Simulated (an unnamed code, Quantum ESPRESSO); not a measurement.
# Charging V(110), 4 layers, one monolayer of Li on longbridge sites, part 2 of 6

Wanted: the capacitance of V(110), 4 layers, one monolayer of Li on longbridge sites by the effective screening medium.

Quantum ESPRESSO 7.5; plane-wave DFT, PBE, GBRV ultrasoft pseudopotentials; geometry by the unnamed code with PAW datasets.

So far. Step 2 (Relaxation with the unnamed code): The relaxation lowers the energy by 7 meV an atom. Held were the atoms numbered 1 and 2; the forces quoted are those on the free ones.

## (3) SCF with pw.x: charge -0.0193 e

ESM with bc3 puts vacuum below and a metal electrode at the cell's upper end, z = c/2, which holds the counter charge and sets the zero of potential. tot_charge counts missing electrons, so a negative value adds electrons. The energies and forces that the log prints for charged cells are not used here.

Level of this step: plane-wave DFT, PBE, GBRV ultrasoft pseudopotentials (Quantum ESPRESSO 7.5).

q0.in reads:

```
&control
  prefix = 'q0'
  outdir = './out'
  pseudo_dir = './pseudo'
  calculation = 'scf'
  tprnfor = .true.
/
&system
  ibrav = 0
  nat = 5
  ntyp = 2
  ecutwfc = 40
  ecutrho = 200
  occupations = 'smearing'
  smearing = 'mv'
  degauss = 0.02
  assume_isolated = 'esm'
  esm_bc = 'bc3'
  tot_charge = -0.0193
/
&electrons
  conv_thr = 1e-08
  mixing_beta = 0.4
  electron_maxstep = 120
  mixing_mode = 'local-TF'
/
ATOMIC_SPECIES
  V   50.9415  v_pbe_v1.4.uspp.F.UPF
  Li  6.9400  li_pbe_v1.4.uspp.F.UPF
CELL_PARAMETERS angstrom
  2.13546247920000 -1.51000000000000 0.00000000000000
  2.13546247920000 1.51000000000000 0.00000000000000
  0.00000000000000 0.00000000000000 24.40638743760000
ATOMIC_POSITIONS crystal
  V   0.000000000000 0.000000000000 -0.101970056682
  V   0.500000000000 0.500000000000 -0.014474007382
  V   -0.000000000000 -0.000000000000 0.071231307135
  V   0.500000000000 0.500000000000 0.153285545736
  Li  -0.000000000000 -0.000000000000 0.250709808080
K_POINTS automatic
  12 12 1 0 0 0
```

Launch:

```bash
$ OMP_NUM_THREADS=1 mpirun -n 4 pw.x -nk 4 -in q0.in > q0.out
```

Log:

```text
Program PWSCF v.7.5 starts
[citation notice left out]

     Parallel version (MPI & OpenMP), running on       4 processor cores
     Number of MPI processes:                 4
     Threads/MPI process:                     1

     MPI processes distributed on     1 nodes
[...]
Current dimensions of program PWSCF are:
     Max number of different atomic species (ntypx) = 10
     Max number of k-points (npk) =  40000
     Max angular momentum in pseudopotentials (lmaxx) =  4
     Message from routine setup:
     using ibrav=0 with symmetry is DISCOURAGED, use correct ibrav instead

     K-points division:     npool     =       4
     Subspace diagonalization in iterative solution of the eigenvalue problem:
     a serial algorithm will be used

     G-vector sticks info
     --------------------
     sticks:   dense  smooth     PW     G-vecs:    dense   smooth      PW
     Sum         367     283     99                50665    36095    7109

     Using Slab Decomposition

     bravais-lattice index     =            0
     lattice parameter (alat)  =       4.9424  a.u.
     unit-cell volume          =    1062.1821 (a.u.)^3
     number of atoms/cell      =            5
     number of atomic types    =            2
     number of electrons       =        55.02
     number of Kohn-Sham states=           33
     kinetic-energy cutoff     =      40.0000  Ry
     charge density cutoff     =     200.0000  Ry
     scf convergence threshold =      1.0E-08
     mixing beta               =       0.4000
     number of iterations used =            8  local-TF  mixing
     Exchange-correlation=  SLA  PW   PBX  PBC
                           (   1   4   3   4   0   0   0)

     Effective Screening Medium Method
     =================================
     Boundary Conditions: Vacuum-Slab-Metal
     total charge in unit cell        =  -0.0193
     grid points for fit at edges     =        4

     celldm(1)=   4.942384  celldm(2)=   0.000000  celldm(3)=   0.000000
     celldm(4)=   0.000000  celldm(5)=   0.000000  celldm(6)=   0.000000

     crystal axes: (cart. coord. in units of alat)
               a(1) = (   0.816497  -0.577350   0.000000 )
               a(2) = (   0.816497   0.577350   0.000000 )
               a(3) = (   0.000000   0.000000   9.331811 )

     reciprocal axes: (cart. coord. in units 2 pi/alat)
               b(1) = (  0.612372 -0.866025  0.000000 )
               b(2) = (  0.612372  0.866025 -0.000000 )
               b(3) = ( -0.000000  0.000000  0.107160 )

     PseudoPot. # 1 for V  read from file:
     ./pseudo/v_pbe_v1.4.uspp.F.UPF
     Pseudo is Ultrasoft + core correction, Zval = 13.0
     Generated by new atomic code, or converted to UPF format
     Using radial grid of  853 points,  6 beta functions with:
                l(1) =   0
                l(2) =   0
                l(3) =   1
                l(4) =   1
                l(5) =   2
                l(6) =   2
     Q(r) pseudized with  8 coefficients,  rinner =    1.100   1.100   1.100
                                                       1.100   1.100

     PseudoPot. # 2 for Li read from file:
     ./pseudo/li_pbe_v1.4.uspp.F.UPF
     Pseudo is Ultrasoft, Zval =  3.0
     Generated by new atomic code, or converted to UPF format
     Using radial grid of  751 points,  5 beta functions with:
                l(1) =   0
                l(2) =   0
                l(3) =   0
                l(4) =   1
                l(5) =   1
     Q(r) pseudized with 10 coefficients,  rinner =    1.150   1.150   1.150

     atomic species   valence    mass     pseudopotential
     V                13.00    50.94150     V ( 1.00)
     Li                3.00     6.94000     Li( 1.00)

      4 Sym. Ops. (no inversion) found

   Cartesian axes

     site n.     atom                  positions (alat units)
         1        V      tau(   1) = (   0.0000000   0.0000000  -0.9515653  )
         2        V      tau(   2) = (   0.8164966   0.0000000  -0.1350687  )
         3        V      tau(   3) = (   0.0000000   0.0000000   0.6647171  )
         4        V      tau(   4) = (   0.8164966   0.0000000   1.4304317  )
         5        Li     tau(   5) = (   0.0000000   0.0000000   2.3395765  )

     number of k points=    43  Marzari-Vanderbilt smearing, width (Ry)=  0.0200
                       cart. coord. in units 2pi/alat
        k(    1) = (   0.0000000   0.0000000   0.0000000), wk =   0.0138889
        k(    2) = (   0.0510310   0.0721688   0.0000000), wk =   0.0555556
        k(    3) = (   0.1020621   0.1443376   0.0000000), wk =   0.0555556
        k(    4) = (   0.1530931   0.2165064   0.0000000), wk =   0.0555556
        k(    5) = (   0.2041241   0.2886751   0.0000000), wk =   0.0555556
        k(    6) = (   0.2551552   0.3608439   0.0000000), wk =   0.0555556
        k(    7) = (  -0.3061862  -0.4330127   0.0000000), wk =   0.0277778
        k(    8) = (   0.1020621   0.0000000   0.0000000), wk =   0.0277778
        k(    9) = (   0.1530931   0.0721688   0.0000000), wk =   0.0555556
        k(   10) = (   0.2041241   0.1443376   0.0000000), wk =   0.0555556
[...]
k(   43) = (  -0.6123724   0.0000000   0.0000000), wk =   0.0138889

     Dense  grid:    50665 G-vectors     FFT dimensions: (  24,  24, 216)

     Smooth grid:    36095 G-vectors     FFT dimensions: (  20,  20, 192)

     Check: negative core charge=   -0.000003

     Initial potential from superposition of free atoms

     starting charge      54.5443, renormalised to      55.0193

     negative rho (up, down):  6.517E-03 0.000E+00
     Starting wfcs are   45 randomized atomic wfcs

     Self-consistent Calculation

     iteration #  1     ecut=    40.00 Ry     beta= 0.40
     Davidson diagonalization with overlap
     c_bands:  5 eigenvalues not converged
     c_bands:  5 eigenvalues not converged
     c_bands:  2 eigenvalues not converged
     ethr =  1.00E-02,  avg # of iterations = 30.2

     negative rho (up, down):  4.839E-01 0.000E+00

     total energy              =    -425.39511814 Ry
     estimated scf accuracy    <    1656.13592012 Ry

     iteration #  2     ecut=    40.00 Ry     beta= 0.40
[...]
c_bands:  5 eigenvalues not converged
     c_bands:  1 eigenvalues not converged
     c_bands:  5 eigenvalues not converged
[...]
total energy              =    -608.92157662 Ry
     estimated scf accuracy    <      38.89419273 Ry

     iteration # 10     ecut=    40.00 Ry     beta= 0.40
[...]
negative rho (up, down):  1.754E-01 0.000E+00

[...]
total energy              =    -596.87223563 Ry
     estimated scf accuracy    <      36.78733670 Ry

     iteration # 11     ecut=    40.00 Ry     beta= 0.40
[...]
c_bands:  1 eigenvalues not converged
     c_bands:  4 eigenvalues not converged
     c_bands:  1 eigenvalues not converged
     c_bands:  1 eigenvalues not converged
     c_bands:  1 eigenvalues not converged
     c_bands:  1 eigenvalues not converged
[...]
negative rho (up, down):  1.300E-01 0.000E+00

[...]
total energy              =    -601.63733100 Ry
     estimated scf accuracy    <      32.59520730 Ry

     iteration # 12     ecut=    40.00 Ry     beta= 0.40
[...]
negative rho (up, down):  1.721E-01 0.000E+00

[...]
total energy              =    -599.47520320 Ry
     estimated scf accuracy    <      25.20529766 Ry

[... 65 further iterations ...]
     iteration # 78     ecut=    40.00 Ry     beta= 0.40
[...]
negative rho (up, down):  8.138E-03 0.000E+00

[...]
total energy              =    -594.64186789 Ry
     estimated scf accuracy    <       0.00006393 Ry

     iteration # 79     ecut=    40.00 Ry     beta= 0.40
[...]
negative rho (up, down):  8.044E-03 0.000E+00

[...]
total energy              =    -594.64443807 Ry
     estimated scf accuracy    <       0.00001125 Ry

     iteration # 80     ecut=    40.00 Ry     beta= 0.40
[...]
negative rho (up, down):  8.071E-03 0.000E+00

[...]
total energy              =    -594.64892343 Ry
     estimated scf accuracy    <       0.00006514 Ry

     iteration # 81     ecut=    40.00 Ry     beta= 0.40
[...]
negative rho (up, down):  8.033E-03 0.000E+00

[...]
total energy              =    -594.64808634 Ry
     estimated scf accuracy    <       0.00007864 Ry

     iteration # 82     ecut=    40.00 Ry     beta= 0.40
[...]
negative rho (up, down):  8.059E-03 0.000E+00

[...]
total energy              =    -594.64807567 Ry
     estimated scf accuracy    <       0.00000047 Ry

     iteration # 83     ecut=    40.00 Ry     beta= 0.40
[...]
c_bands:  2 eigenvalues not converged
     c_bands:  1 eigenvalues not converged
     c_bands:  3 eigenvalues not converged
     c_bands:  2 eigenvalues not converged
     c_bands:  3 eigenvalues not converged
     c_bands:  3 eigenvalues not converged
     c_bands:  1 eigenvalues not converged
[...]
negative rho (up, down):  8.053E-03 0.000E+00

[...]
total energy              =    -594.64790893 Ry
     estimated scf accuracy    <       0.00001937 Ry

     iteration # 84     ecut=    40.00 Ry     beta= 0.40
[...]
negative rho (up, down):  8.048E-03 0.000E+00

[...]
total energy              =    -594.64783453 Ry
     estimated scf accuracy    <       0.00000741 Ry

     iteration # 85     ecut=    40.00 Ry     beta= 0.40
[...]
negative rho (up, down):  8.044E-03 0.000E+00

[...]
total energy              =    -594.64763777 Ry
     estimated scf accuracy    <       0.00000247 Ry

     iteration # 86     ecut=    40.00 Ry     beta= 0.40
[...]
negative rho (up, down):  8.048E-03 0.000E+00

[...]
total energy              =    -594.64761374 Ry
     estimated scf accuracy    <       0.00000022 Ry

     iteration # 87     ecut=    40.00 Ry     beta= 0.40
[...]
negative rho (up, down):  8.048E-03 0.000E+00

[...]
End of self-consistent calculation

          k = 0.0000 0.0000 0.0000 (  4485 PWs)   bands (ev):

   -65.7039 -65.6637 -65.5387 -65.3984 -48.1567 -39.8170 -39.6802 -39.3469
   -39.2680 -39.2329 -39.0840 -39.0763 -39.0333 -38.9907 -38.9710 -38.9130
   -38.8977  -8.0726  -7.0718  -5.8557  -5.1227  -4.1207  -2.9520  -2.6045
    -2.2802  -2.0825  -2.0623  -1.5568  -1.5439  -1.3689  -1.3570  -0.6178
    -0.5280

          k = 0.0510 0.0722 0.0000 (  4481 PWs)   bands (ev):

   -65.6970 -65.6562 -65.5327 -65.3946 -48.1540 -39.8021 -39.6775 -39.3741
   -39.2867 -39.2357 -39.1159 -39.1002 -39.0545 -38.9923 -38.9775 -38.9396
   -38.9088  -7.8710  -6.8842  -5.6808  -4.9496  -4.0260  -2.9322  -2.5939
    -2.2413  -2.1014  -2.0320  -1.7191  -1.5685  -1.4070  -1.3023  -0.9828
    -0.4139

          k = 0.1021 0.1443 0.0000 (  4492 PWs)   bands (ev):

   -65.6782 -65.6355 -65.5162 -65.3846 -48.1467 -39.7612 -39.6735 -39.4483
   -39.3646 -39.2667 -39.1996 -39.1365 -39.0973 -39.0467 -39.0060 -38.9655
   -38.9154  -7.2972  -6.3648  -5.2188  -4.4809  -3.7730  -2.9212  -2.6185
    -2.2938  -2.1171  -2.0620  -1.9701  -1.8034  -1.6149  -1.1213  -1.0374
    -0.1691

          k = 0.1531 0.2165 0.0000 (  4484 PWs)   bands (ev):

   -65.6524 -65.6069 -65.4929 -65.3717 -48.1367 -39.7109 -39.6813 -39.5560
   -39.4993 -39.3620 -39.2944 -39.1655 -39.1337 -39.1165 -39.0432 -38.9607
   -38.9184  -6.4510  -5.6621  -4.7028  -3.9349  -3.4774  -2.9465  -2.6931
    -2.3796  -2.3016  -2.2134  -2.0828  -2.0449  -1.8329  -0.5521  -0.5147
     0.0630

          k = 0.2041 0.2887 0.0000 (  4508 PWs)   bands (ev):

   -65.6265 -65.5779 -65.4686 -65.3598 -48.1267 -39.7257 -39.7199 -39.6381
   -39.6287 -39.4651 -39.3591 -39.2096 -39.1679 -39.1362 -39.0629 -38.9604
   -38.9193  -5.5334  -5.0689  -4.4668  -3.8131  -3.2202  -2.8455  -2.7714
    -2.5620  -2.4340  -2.2760  -2.0249  -1.8123  -1.4814   0.0052   0.0713
     0.2331

          k = 0.2552 0.3608 0.0000 (  4533 PWs)   bands (ev):

   -65.6074 -65.5564 -65.4499 -65.3522 -48.1194 -39.8006 -39.7906 -39.7234
   -39.6850 -39.4690 -39.3844 -39.2413 -39.2011 -39.1424 -39.0724 -38.9613
   -38.9191  -4.9232  -4.8297  -4.3789  -3.9485  -3.0535  -2.9036  -2.8627
    -2.7643  -2.3872  -2.0997  -1.6712  -1.1272  -0.8804   0.1085   0.2982
     0.4027

[...]
the Fermi energy is    -1.8300 ev

!    total energy              =    -594.64761020 Ry
     estimated scf accuracy    <          8.3E-09 Ry
     smearing contrib. (-TS)   =       0.00117622 Ry
     internal energy E=F+TS    =    -594.64878642 Ry

     The total energy is F=E-TS. E is the sum of the following terms:
     one-electron contribution =  -61033.95755704 Ry
     hartree contribution      =   30504.78272040 Ry
     xc contribution           =     -81.82804760 Ry
     ewald contribution        =   30016.35409782 Ry

     convergence has been achieved in  87 iterations

     negative rho (up, down):  8.048E-03 0.000E+00

     Forces acting on atoms (cartesian axes, Ry/au):

     atom    1 type  1   force =     0.00000000    0.00000000    0.02183571
     atom    2 type  1   force =     0.00000000    0.00000000   -0.01974833
     atom    3 type  1   force =     0.00000000    0.00000000   -0.00049766
     atom    4 type  1   force =     0.00000000    0.00000000   -0.00243176
     atom    5 type  2   force =     0.00000000    0.00000000    0.00104871

     Total force =     0.029564     Total SCF correction =     0.000265

[...]
=------------------------------------------------------------------------------=
   JOB DONE.
=------------------------------------------------------------------------------=
[...]
```

Read from the output:

```
Fermi energy                                                   : -1.83 eV
vacuum line at the lower end of the cell, over the Fermi level : 4.841 eV
slope of the potential above                                   : -0.5386 eV/Å
vacuum line at the upper end of the cell, over the Fermi level : 1.831 eV
```

The potential energy, planar mean oscillates, so the rows of the table below give means over windows of 1 Å about each position, cut where the curve ends. Its maxima inside the range that stand out by 2 % of the span (Å: eV): -1.5: -1.05, 0.7: -1.35, 2.7: -2.22, 5.1: 1.25, 8.7: 3.43. Its minima: -2.5: -20.9, -0.3: -20.6, 1.7: -20.6, 3.7: -20.7, 6.2: -4.16.

Electrostatic potential energy of an electron; zero at the Fermi level. The potential energy, planar mean by z; means over each step:

```tsv
z (Å)	potential energy, planar mean (eV)
-12	4.84
-11	4.84
-10	4.84
-9	4.84
-8	4.84
-7	4.83
-6	4.81
-5	4.61
-4	2.75
-3	-10.7
-2	-10.9
-1	-7.79
0	-13.3
1	-6.41
2	-14.8
3	-6.90
4	-15.0
5	0.0564
6	-3.14
7	0.0618
8	3.06
9	3.36
10	2.99
11	2.48
12	2.05
```

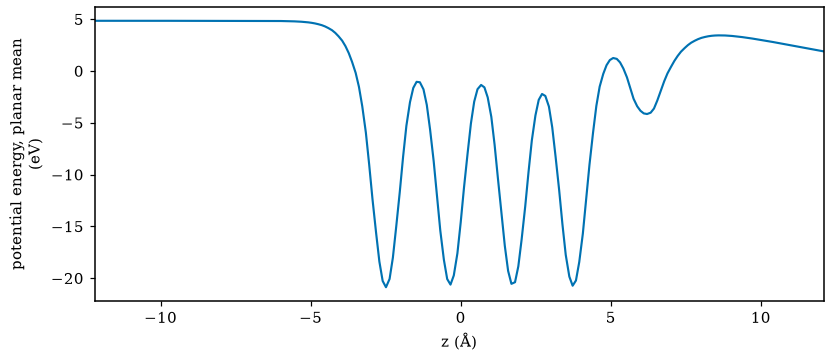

Potential energy, planar mean against z.

The run needed 87 iterations to bring the estimated error under 1e-08 Ry.

Inside the slab this potential holds the local part of the pseudopotentials, which can be repulsive at the nuclei; only its value in the vacuum has a meaning of its own.

Gauss's law asks for a slope of 180.95 q/A = -0.542 eV/Å in the gap; the run gives -0.539.

(Continued in part 3 of 6.)

[Logs are printed without paths, hosts, clocks, repeated set-up lines and the standing remarks that a program may print on its own settings, such as how far it seeks lower states.]

[Hosts, paths, dates, database ids (printed as entryN), source tags and the programs' standing remarks are cut or masked in the printed files.]

[Maps of the electrostatic potential energy from the unnamed code leave out the sawtooth potential of an applied field or a dipole correction, so their vacuum need not be flat; planar profiles and work functions include it.]
